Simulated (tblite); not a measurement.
# Geometry relaxation, with input and output: C₃H₇ClO₃Si₂ (part 1 of 4)

C₃H₇ClO₃Si₂, computed with GFN2-xTB geometry optimisation, gas phase (tblite 0.8.0).

It belongs to a series of runs on one base structure; here: H on C replaced by OCHO.

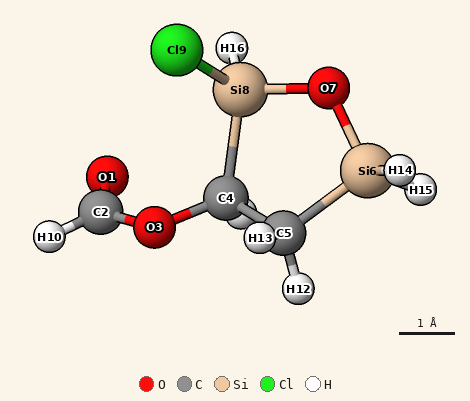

Figure 1. The input geometry (ball-and-stick view, seen at a tilt; atoms are numbered from 1 in the order of the input).

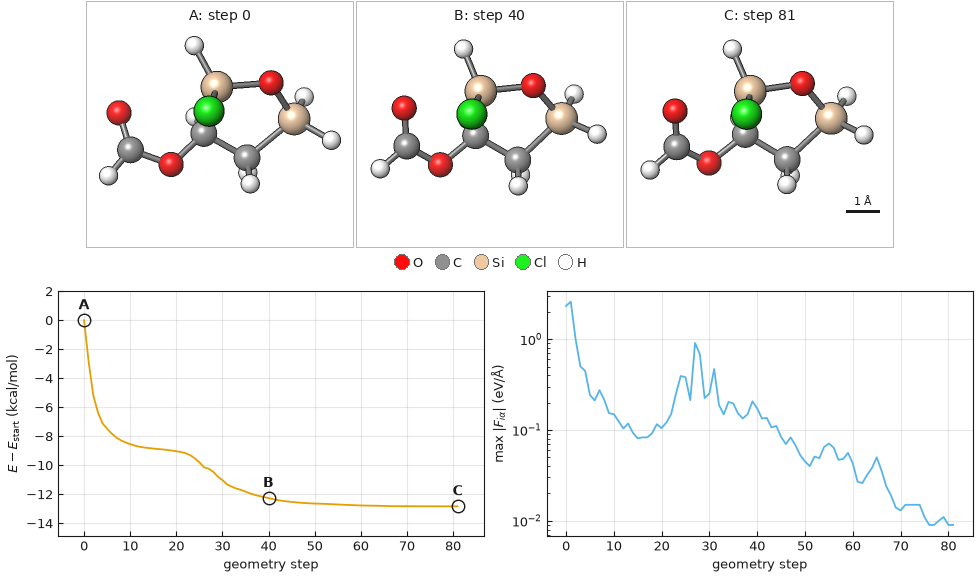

Figure 2. Frames of the relaxation (ball-and-stick view, seen at a tilt) above the curves, on which the letters mark them (steps are counted from 0).

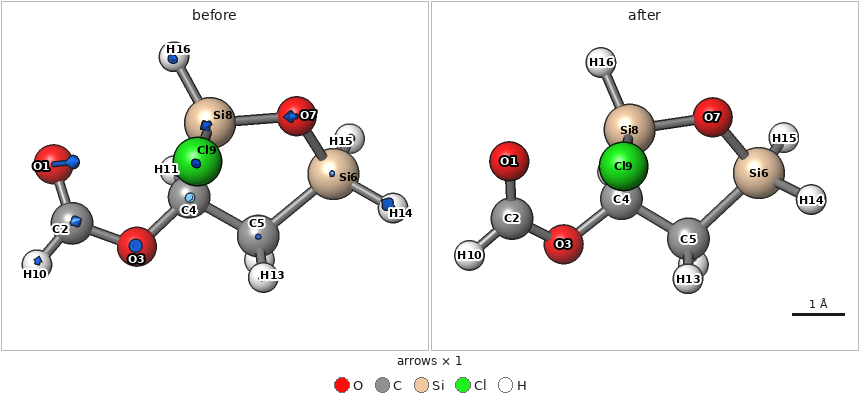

Figure 3. Before (left) and after (right) the relaxation, at one scale (ball-and-stick view, seen at a tilt). The blue arrows give the displacements, at true length. The energy falls by 12.8 kcal/mol in 81 geometry steps. The largest force component goes from 2.3 to 0.009 eV/Å. O1 moves most after the best rigid fit: 1.08 Å. By element the largest moves are O 1.08 Å, H 0.45 Å, C 0.31 Å, Si 0.29 Å, Cl 0.23 Å. Among the contacts that change: Si6–O7 1.707 → 1.631 Å, C4–Si8 1.997 → 1.932 Å, O7–Si8 1.709 → 1.654 Å, C2–O3 1.342 → 1.295 Å. Among the angles that change: O7–Si8–H16 112.2° → 102.8°, C4–Si8–Cl9 108.8° → 114.3°, C4–Si8–O7 99.4° → 94.1°. (Atoms are counted from 1 in the order of the input.)

The input and output of the run follow.

**Input**
```
{"job": {"kind": "relax", "xc": "GFN2-xTB", "basis": "xTB"}, "charge": 0, "multiplicity": 1}
O      3.063300     0.475900     0.474200
C      2.706600     0.336400    -0.696000
O      1.488400    -0.050500    -1.105600
C      0.515200    -0.290500    -0.067500
C     -0.732700    -0.979800    -0.705700
Si    -2.262000    -0.679100     0.405500
O     -1.798300     0.772200     1.175300
Si    -0.181400     1.278900     0.952300
Cl    -0.260000     2.891500    -0.296700
H      3.358400     0.490500    -1.555300
H      0.940000    -0.982700     0.686900
H     -0.555800    -2.049300    -0.872800
H     -0.935900    -0.530200    -1.685300
H     -3.491600    -0.496300    -0.385300
H     -2.361800    -1.744600     1.424800
H      0.500000     1.566600     2.239900
```

The first line tells a small driver script what to run in tblite; the rest is the geometry in Å.

Run as:
```bash
OMP_NUM_THREADS=1 python <driver script> task.json out
```

**The program's output**
```
step      E/eV     max force
  0    -825.38961    2.509
  1    -825.51434    2.743
  2    -825.61417    1.010
  3    -825.66449    0.537
  4    -825.69780    0.505
  5    -825.71385    0.305
  6    -825.72831    0.252
  7    -825.74016    0.297
  8    -825.74863    0.280
  9    -825.75468    0.178
 10    -825.75993    0.179
 11    -825.76432    0.154
 12    -825.76758    0.142
 13    -825.76983    0.125
 14    -825.77159    0.115
 15    -825.77309    0.093
 16    -825.77440    0.097
 17    -825.77568    0.097
 18    -825.77721    0.109
 19    -825.77905    0.123
 20    -825.78110    0.113
 21    -825.78346    0.152
 22    -825.78687    0.178
 23    -825.79284    0.295
 24    -825.80231    0.417
 25    -825.81406    0.389
 26    -825.82922    0.270
 27    -825.83318    1.064
 28    -825.84226    0.782
 29    -825.85698    0.271
 30    -825.86721    0.327
 31    -825.88027    0.492
 32    -825.88674    0.198
 33    -825.89267    0.168
 34    -825.89657    0.232
 35    -825.90183    0.197
 36    -825.90723    0.175
 37    -825.91154    0.171
 38    -825.91507    0.172
 39    -825.91809    0.216
 40    -825.92114    0.175
 41    -825.92427    0.165
 42    -825.92718    0.178
 43    -825.92942    0.151
 44    -825.93110    0.123
 45    -825.93252    0.089
 46    -825.93404    0.088
 47    -825.93508    0.106
 48    -825.93607    0.090
 49    -825.93690    0.058
 50    -825.93748    0.052
 51    -825.93791    0.048
 52    -825.93836    0.062
 53    -825.93894    0.068
 54    -825.93961    0.068
 55    -825.94031    0.072
 56    -825.94093    0.064
 57    -825.94151    0.055
 58    -825.94211    0.059
 59    -825.94271    0.058
 60    -825.94323    0.052
 61    -825.94357    0.041
 62    -825.94378    0.040
 63    -825.94398    0.038
 64    -825.94426    0.045
 65    -825.94462    0.066
 66    -825.94500    0.049
 67    -825.94525    0.034
 68    -825.94535    0.021
 69    -825.94541    0.018
 70    -825.94548    0.017
 71    -825.94553    0.016
 72    -825.94556    0.017
 73    -825.94560    0.016
 74    -825.94565    0.015
 75    -825.94569    0.013
 76    -825.94571    0.012
 77    -825.94572    0.010
 78    -825.94574    0.011
 79    -825.94577    0.013
 80    -825.94579    0.010
 81    -825.94580    0.010
```

**Trajectory as extended XYZ (Å, eV, eV/Å), 50 of the 82 frames kept, from step=0 to step=81**
```
16
Properties=species:S:1:pos:R:3:forces:R:3 step=0 energy=-825.38961
O     3.0633    0.4759    0.4742   -0.9020  -0.2130  -2.3320
C     2.7066    0.3364   -0.6960   -0.5370  -0.1980   2.0440
O     1.4884   -0.0505   -1.1056    0.8980   0.4960   0.9950
C     0.5152   -0.2905   -0.0675   -1.0920  -0.1260   0.2140
C    -0.7327   -0.9798   -0.7057    0.2900   0.1640   0.1640
Si   -2.2620   -0.6791    0.4055    0.2330   0.6010   0.5110
O    -1.7983    0.7722    1.1753    1.4290  -0.8370  -0.8240
Si   -0.1814    1.2789    0.9523   -0.6520  -0.1580  -0.4060
Cl   -0.2600    2.8915   -0.2967    0.0560  -0.5330   0.4790
H     3.3584    0.4905   -1.5553    0.0850   0.0240  -0.1650
H     0.9400   -0.9827    0.6869    0.0620   0.2590  -0.3740
H    -0.5558   -2.0493   -0.8728    0.1010   0.2990  -0.0250
H    -0.9359   -0.5302   -1.6853    0.2640  -0.0520   0.1540
H    -3.4916   -0.4963   -0.3853    0.2770   0.1510   0.2690
H    -2.3618   -1.7446    1.4248   -0.0210   0.3520  -0.1030
H     0.5000    1.5666    2.2399   -0.4900  -0.2270  -0.6000
16
Properties=species:S:1:pos:R:3:forces:R:3 step=2 energy=-825.61417
O     3.0498    0.4752    0.4501   -0.0190   0.0960   0.2760
C     2.6857    0.3277   -0.6818    0.5100   0.1490   0.0260
O     1.5074   -0.0373   -1.0769   -1.0060  -0.0890  -0.0120
C     0.4853   -0.2925   -0.0604   -0.0310   0.1640   0.2150
C    -0.7262   -0.9755   -0.7012   -0.1530  -0.0130   0.0050
Si   -2.2546   -0.6630    0.4191    0.1260  -0.0780  -0.0450
O    -1.7557    0.7471    1.1511    0.4920  -0.3630  -0.2370
Si   -0.1985    1.2736    0.9389    0.2430  -0.0900  -0.3050
Cl   -0.2583    2.8752   -0.2818    0.0180  -0.2530   0.2480
H     3.3569    0.4900   -1.5565   -0.2560  -0.0920   0.1110
H     0.9413   -0.9749    0.6757   -0.0460   0.1340  -0.1320
H    -0.5524   -2.0401   -0.8736    0.1130   0.1380  -0.0080
H    -0.9273   -0.5315   -1.6805    0.2020   0.0270   0.0740
H    -3.4823   -0.4910   -0.3762    0.2690   0.1990   0.2700
H    -2.3624   -1.7331    1.4220   -0.0140   0.2890   0.0080
H     0.4838    1.5591    2.2204   -0.4470  -0.2180  -0.4950
16
Properties=species:S:1:pos:R:3:forces:R:3 step=3 energy=-825.66449
O     3.0477    0.4774    0.4547   -0.0940   0.0350  -0.1480
C     2.6884    0.3276   -0.6839    0.0110   0.0720   0.5030
O     1.4936   -0.0355   -1.0695   -0.4490   0.0620  -0.0950
C     0.4771   -0.2899   -0.0546    0.1310   0.1500   0.0700
C    -0.7275   -0.9746   -0.6999   -0.1680  -0.0250   0.0340
Si   -2.2503   -0.6603    0.4218    0.0780  -0.2850  -0.2010
O    -1.7355    0.7339    1.1405    0.1120  -0.1580   0.0090
Si   -0.1985    1.2705    0.9298    0.4620  -0.0950  -0.2560
Cl   -0.2576    2.8663   -0.2734    0.0090  -0.0660   0.0930
H     3.3514    0.4881   -1.5543   -0.1740  -0.0850  -0.0030
H     0.9408   -0.9704    0.6704   -0.0340   0.0350   0.0270
H    -0.5494   -2.0352   -0.8739    0.1230   0.0380  -0.0090
H    -0.9214   -0.5314   -1.6779    0.1600   0.0730   0.0000
H    -3.4750   -0.4860   -0.3688    0.1970   0.2190   0.2220
H    -2.3629   -1.7248    1.4214   -0.0140   0.2130   0.0820
H     0.4713    1.5531    2.2062   -0.3490  -0.1840  -0.3290
16
Properties=species:S:1:pos:R:3:forces:R:3 step=5 energy=-825.71385
O     3.0421    0.4822    0.4600   -0.1350  -0.0050  -0.0780
C     2.6785    0.3275   -0.6743   -0.2440   0.0490   0.1760
O     1.4711   -0.0263   -1.0627    0.1470   0.1330  -0.1190
C     0.4715   -0.2834   -0.0481    0.1190  -0.1440  -0.1590
C    -0.7326   -0.9743   -0.6971    0.1420  -0.0380  -0.0830
Si   -2.2415   -0.6696    0.4165    0.0610  -0.1410  -0.0660
O    -1.7077    0.7123    1.1299   -0.0770   0.0100   0.1340
Si   -0.1806    1.2609    0.9068    0.0690  -0.1090  -0.1430
Cl   -0.2562    2.8562   -0.2618    0.0120   0.2040  -0.1480
H     3.3362    0.4816   -1.5515   -0.1900  -0.0900   0.0420
H     0.9391   -0.9648    0.6673   -0.0010  -0.0530   0.1440
H    -0.5395   -2.0287   -0.8748    0.1230  -0.0640  -0.0220
H    -0.9071   -0.5272   -1.6754    0.0800   0.0860  -0.0460
H    -3.4591   -0.4688   -0.3510   -0.0280   0.2310   0.0520
H    -2.3642   -1.7066    1.4265   -0.0170   0.0170   0.2060
H     0.4426    1.5380    2.1784   -0.0620  -0.0850   0.1100
16
Properties=species:S:1:pos:R:3:forces:R:3 step=7 energy=-825.74016
O     3.0301    0.4853    0.4648   -0.1440   0.0100   0.2000
C     2.6609    0.3322   -0.6636   -0.0090   0.0490  -0.2610
O     1.4628   -0.0144   -1.0683    0.0880  -0.0500  -0.0090
C     0.4772   -0.2901   -0.0549   -0.0220  -0.1400  -0.0520
C    -0.7254   -0.9777   -0.7026    0.1550  -0.0900  -0.1180
Si   -2.2321   -0.6837    0.4101    0.0370   0.1020   0.1350
O    -1.6966    0.7000    1.1325    0.0470  -0.0450  -0.0190
Si   -0.1674    1.2496    0.8847   -0.2750   0.1000   0.0510
Cl   -0.2543    2.8643   -0.2656    0.0270   0.0860  -0.1030
H     3.3134    0.4715   -1.5461   -0.0580  -0.0100   0.0240
H     0.9383   -0.9652    0.6749    0.0450  -0.0280  -0.0030
H    -0.5248   -2.0300   -0.8776    0.0980  -0.1010  -0.0930
H    -0.8931   -0.5190   -1.6773    0.0450   0.0190  -0.0460
H    -3.4521   -0.4420   -0.3371   -0.0530   0.1780   0.0020
H    -2.3661   -1.6950    1.4443   -0.0040  -0.0240   0.1490
H     0.4217    1.5231    2.1704    0.0240  -0.0560   0.1420
16
Properties=species:S:1:pos:R:3:forces:R:3 step=8 energy=-825.74863
O     3.0212    0.4863    0.4684   -0.1510   0.0190   0.1510
C     2.6547    0.3357   -0.6618    0.0720   0.0310  -0.1880
O     1.4617   -0.0112   -1.0717   -0.0050  -0.1300   0.0210
C     0.4799   -0.2959   -0.0590   -0.0610  -0.0130   0.0440
C    -0.7192   -0.9813   -0.7076    0.0350  -0.0950  -0.0640
Si   -2.2279   -0.6875    0.4102    0.0050   0.0800   0.1100
O    -1.6928    0.6950    1.1340    0.0430  -0.0370  -0.0450
Si   -0.1678    1.2479    0.8778   -0.2150   0.1480   0.1010
Cl   -0.2530    2.8701   -0.2701    0.0270   0.0010  -0.0530
H     3.3036    0.4674   -1.5438    0.0530   0.0440  -0.0240
H     0.9390   -0.9663    0.6782    0.0580  -0.0100  -0.0710
H    -0.5168   -2.0333   -0.8809    0.0800  -0.1010  -0.1250
H    -0.8869   -0.5152   -1.6794    0.0370  -0.0250  -0.0390
H    -3.4509   -0.4274   -0.3319    0.0020   0.1400   0.0240
H    -2.3669   -1.6914    1.4550    0.0060   0.0020   0.0860
H     0.4146    1.5161    2.1713    0.0130  -0.0540   0.0720
16
Properties=species:S:1:pos:R:3:forces:R:3 step=10 energy=-825.75993
O     3.0010    0.4886    0.4753   -0.1090   0.0480  -0.0710
C     2.6493    0.3410   -0.6628    0.0220  -0.0380   0.0780
O     1.4606   -0.0145   -1.0752   -0.0600  -0.1300   0.0130
C     0.4803   -0.3016   -0.0613   -0.0580   0.1150   0.0790
C    -0.7119   -0.9908   -0.7157   -0.1090  -0.0440   0.0540
Si   -2.2230   -0.6908    0.4140   -0.0290  -0.0670  -0.0310
O    -1.6883    0.6883    1.1348   -0.0560   0.0290  -0.0030
Si   -0.1760    1.2531    0.8746    0.0590   0.0610   0.0590
Cl   -0.2500    2.8770   -0.2785    0.0170  -0.0760   0.0060
H     3.2963    0.4657   -1.5432    0.1500   0.0950  -0.0260
H     0.9432   -0.9682    0.6784    0.0370   0.0210  -0.0900
H    -0.5026   -2.0429   -0.8924    0.0380  -0.0230  -0.1180
H    -0.8771   -0.5127   -1.6841    0.0190  -0.0900   0.0020
H    -3.4482   -0.4016   -0.3234    0.0780   0.0820   0.0640
H    -2.3674   -1.6863    1.4723    0.0150   0.0510  -0.0040
H     0.4063    1.5045    2.1758   -0.0140  -0.0340  -0.0110
16
Properties=species:S:1:pos:R:3:forces:R:3 step=12 energy=-825.76758
O     2.9803    0.4941    0.4788   -0.0180   0.0770  -0.1040
C     2.6454    0.3415   -0.6639   -0.0600  -0.0520   0.0680
O     1.4580   -0.0248   -1.0763   -0.0070  -0.0310  -0.0500
C     0.4759   -0.3001   -0.0588    0.0020   0.0070  -0.0340
C    -0.7120   -1.0001   -0.7183   -0.0350   0.0140   0.0610
Si   -2.2210   -0.6958    0.4159    0.0010  -0.0540  -0.0520
O    -1.6877    0.6852    1.1343   -0.0660   0.0530   0.0020
Si   -0.1805    1.2600    0.8761    0.1020  -0.0990  -0.0080
Cl   -0.2466    2.8769   -0.2842    0.0090  -0.0600   0.0110
H     3.3003    0.4707   -1.5429    0.0570   0.0600   0.0880
H     0.9484   -0.9679    0.6727   -0.0140   0.0310  -0.0100
H    -0.4902   -2.0504   -0.9082   -0.0010   0.0660  -0.0340
H    -0.8694   -0.5172   -1.6868   -0.0260  -0.0910   0.0350
H    -3.4419   -0.3778   -0.3136    0.0430   0.0460   0.0400
H    -2.3668   -1.6796    1.4845    0.0110   0.0340  -0.0220
H     0.4002    1.4943    2.1794    0.0010  -0.0020   0.0090
16
Properties=species:S:1:pos:R:3:forces:R:3 step=13 energy=-825.76983
O     2.9738    0.4979    0.4785   -0.0010   0.0770  -0.0400
C     2.6429    0.3401   -0.6640   -0.0540  -0.0200  -0.0070
O     1.4565   -0.0289   -1.0775    0.0160  -0.0040  -0.0650
C     0.4741   -0.2992   -0.0586    0.0260  -0.0510  -0.0710
C    -0.7131   -1.0026   -0.7174    0.0190   0.0180   0.0260
Si   -2.2203   -0.6983    0.4155    0.0150   0.0080  -0.0110
O    -1.6886    0.6852    1.1338   -0.0280   0.0380  -0.0180
Si   -0.1796    1.2597    0.8764    0.0400  -0.1180  -0.0130
Cl   -0.2454    2.8749   -0.2854    0.0100  -0.0500   0.0080
H     3.3031    0.4738   -1.5406    0.0070   0.0310   0.1090
H     0.9497   -0.9668    0.6703   -0.0240   0.0210   0.0230
H    -0.4864   -2.0509   -0.9140   -0.0080   0.0610   0.0050
H    -0.8676   -0.5210   -1.6867   -0.0480  -0.0630   0.0260
H    -3.4386   -0.3694   -0.3095    0.0080   0.0370   0.0160
H    -2.3663   -1.6766    1.4874    0.0080   0.0110  -0.0120
H     0.3982    1.4912    2.1803    0.0130   0.0050   0.0240
16
Properties=species:S:1:pos:R:3:forces:R:3 step=15 energy=-825.77309
O     2.9641    0.5075    0.4767   -0.0300   0.0530   0.0620
C     2.6374    0.3383   -0.6646    0.0020   0.0610  -0.0640
O     1.4549   -0.0352   -1.0830    0.0360  -0.0020  -0.0340
C     0.4737   -0.3010   -0.0621    0.0370  -0.0640  -0.0530
C    -0.7135   -1.0055   -0.7155    0.0390  -0.0020  -0.0350
Si   -2.2186   -0.7006    0.4149    0.0080   0.0810   0.0450
O    -1.6906    0.6870    1.1316    0.0440   0.0050  -0.0410
Si   -0.1766    1.2534    0.8762   -0.0280  -0.0460   0.0050
Cl   -0.2429    2.8690   -0.2864    0.0170  -0.0530   0.0130
H     3.3070    0.4796   -1.5317   -0.0190  -0.0050   0.0410
H     0.9502   -0.9646    0.6686   -0.0110  -0.0150   0.0340
H    -0.4816   -2.0492   -0.9213   -0.0130  -0.0180   0.0490
H    -0.8682   -0.5292   -1.6855   -0.0730   0.0080  -0.0160
H    -3.4340   -0.3554   -0.3030   -0.0310   0.0190  -0.0160
H    -2.3651   -1.6719    1.4910    0.0050  -0.0180  -0.0020
H     0.3960    1.4867    2.1827    0.0170  -0.0040   0.0100
16
Properties=species:S:1:pos:R:3:forces:R:3 step=17 energy=-825.77568
O     2.9530    0.5191    0.4770   -0.0750   0.0400   0.0460
C     2.6333    0.3416   -0.6659    0.0320   0.0830   0.0290
O     1.4565   -0.0409   -1.0902    0.0270  -0.0150   0.0300
C     0.4763   -0.3061   -0.0684    0.0040   0.0070   0.0210
C    -0.7122   -1.0080   -0.7161   -0.0290  -0.0190  -0.0340
Si   -2.2171   -0.6981    0.4164   -0.0170   0.0230   0.0060
O    -1.6907    0.6900    1.1281    0.0500   0.0020  -0.0070
Si   -0.1741    1.2454    0.8768    0.0440   0.0300   0.0020
Cl   -0.2395    2.8605   -0.2866    0.0230  -0.0400   0.0090
H     3.3101    0.4844   -1.5225    0.0190  -0.0020  -0.0610
H     0.9500   -0.9642    0.6695    0.0100  -0.0410  -0.0130
H    -0.4788   -2.0496   -0.9239   -0.0250  -0.0730   0.0530
H    -0.8743   -0.5354   -1.6859   -0.0580   0.0370  -0.0330
H    -3.4322   -0.3429   -0.2989   -0.0160  -0.0020  -0.0110
H    -2.3638   -1.6695    1.4936    0.0050  -0.0080  -0.0150
H     0.3959    1.4828    2.1856    0.0060  -0.0220  -0.0240
16
Properties=species:S:1:pos:R:3:forces:R:3 step=18 energy=-825.77721
O     2.9444    0.5274    0.4786   -0.0800   0.0480   0.0110
C     2.6317    0.3460   -0.6663    0.0270   0.0620   0.0850
O     1.4587   -0.0446   -1.0937    0.0170  -0.0150   0.0570
C     0.4782   -0.3094   -0.0719   -0.0210   0.0320   0.0460
C    -0.7120   -1.0100   -0.7175   -0.0590  -0.0200  -0.0150
Si   -2.2167   -0.6956    0.4177   -0.0230  -0.0260  -0.0310
O    -1.6895    0.6920    1.1257    0.0350   0.0030   0.0200
Si   -0.1715    1.2411    0.8774    0.0920   0.0440  -0.0090
Cl   -0.2368    2.8542   -0.2865    0.0270  -0.0100  -0.0070
H     3.3124    0.4872   -1.5185    0.0330   0.0070  -0.0810
H     0.9500   -0.9652    0.6698    0.0140  -0.0490  -0.0450
H    -0.4780   -2.0520   -0.9236   -0.0390  -0.0680   0.0450
H    -0.8800   -0.5380   -1.6871   -0.0330   0.0290  -0.0220
H    -3.4319   -0.3356   -0.2970   -0.0020  -0.0130  -0.0020
H    -2.3628   -1.6686    1.4946    0.0040   0.0050  -0.0240
H     0.3963    1.4800    2.1869    0.0070  -0.0290  -0.0280
16
Properties=species:S:1:pos:R:3:forces:R:3 step=20 energy=-825.78110
O     2.9177    0.5533    0.4851   -0.0330   0.0940  -0.0470
C     2.6280    0.3603   -0.6646   -0.0110  -0.0210   0.1050
O     1.4655   -0.0548   -1.0990   -0.0080  -0.0030   0.0620
C     0.4809   -0.3170   -0.0788   -0.0460   0.0140   0.0320
C    -0.7143   -1.0161   -0.7218   -0.0540  -0.0030   0.0300
Si   -2.2165   -0.6900    0.4193   -0.0070  -0.0650  -0.0650
O    -1.6828    0.6965    1.1202    0.0130  -0.0210   0.0530
Si   -0.1600    1.2318    0.8775    0.0930   0.0240  -0.0260
Cl   -0.2278    2.8380   -0.2871    0.0390   0.0850  -0.0640
H     3.3195    0.4950   -1.5115    0.0000   0.0250  -0.0110
H     0.9508   -0.9710    0.6672    0.0030  -0.0650  -0.0900
H    -0.4791   -2.0611   -0.9199   -0.0770   0.0010   0.0140
H    -0.8963   -0.5438   -1.6907    0.0400  -0.0220   0.0240
H    -3.4312   -0.3175   -0.2918    0.0130  -0.0320   0.0080
H    -2.3600   -1.6654    1.4955   -0.0020   0.0200  -0.0330
H     0.3980    1.4708    2.1888    0.0360  -0.0310   0.0060
```

The GFN2-xTB geometry optimisation behind this (16 atoms in its input) took 0.83 s of wall time on one thread of Arm Neoverse V1, with a peak memory of 0.17 GiB. The host was shared with other jobs, which can slow a run.
